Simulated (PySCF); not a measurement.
# C2H8AlFO: the cost of one run

The runs use PySCF 2.14.0, with density-fitted response routines of our own; the level of theory stands in each step. All values are computed, except where a source is named. Atoms are numbered from 0 throughout.

## 1. The molecule as given

13 atoms, charge 0, multiplicity 1; geometry from: GFN2-xTB. The atoms were then displaced at random by about 0.01 Å, so the start is not that level's minimum.

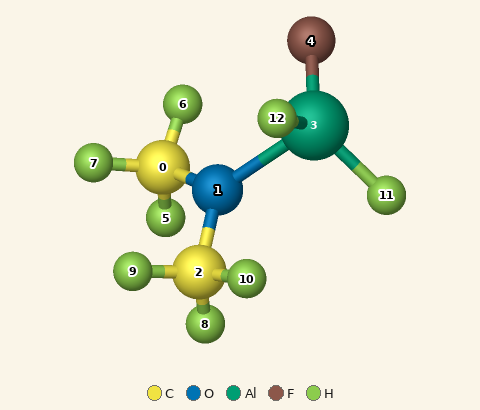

The starting geometry (carbon yellow, oxygen blue, aluminium teal, fluorine brown, hydrogen green), atoms numbered.

## 2. Optimising the geometry at PBE0-D3(BJ)/def2-SVP

The job: settings as JSON, then the geometry in Å.

```
{"job": {"xc": "PBE0", "basis": "def2-SVP", "d3": "d3bj", "grid": 1, "shake": 0.01, "kind": "geom"}, "charge": 0, "multiplicity": 1}
C     -0.041050     1.477930    -0.247440
O     -0.031090     0.106690    -0.017800
C     -1.297360    -0.456650     0.288760
Al     1.449100    -1.124000    -0.052830
F      2.629050    -0.073850    -0.456720
H     -0.723440     1.738380    -1.096840
H      0.966800     1.804230    -0.487180
H     -0.391660     2.043050     0.633320
H     -1.985040    -0.311360    -0.506720
H     -1.687950    -0.015000     1.220400
H     -1.106950    -1.520140     0.461540
H      0.904870    -2.072530    -1.158050
H      1.320530    -1.613630     1.409250
```

Launch:

```sh
$ OMP_NUM_THREADS=1 python probes_run.py task.json out
```

The driver reads the jobs from task.json and runs them one after another.

**Question.** How long does this first job take on 1 thread of Arm Neoverse V1, shared host, and how much memory does it need?

About 27 s, with a peak of 0.48 GiB.
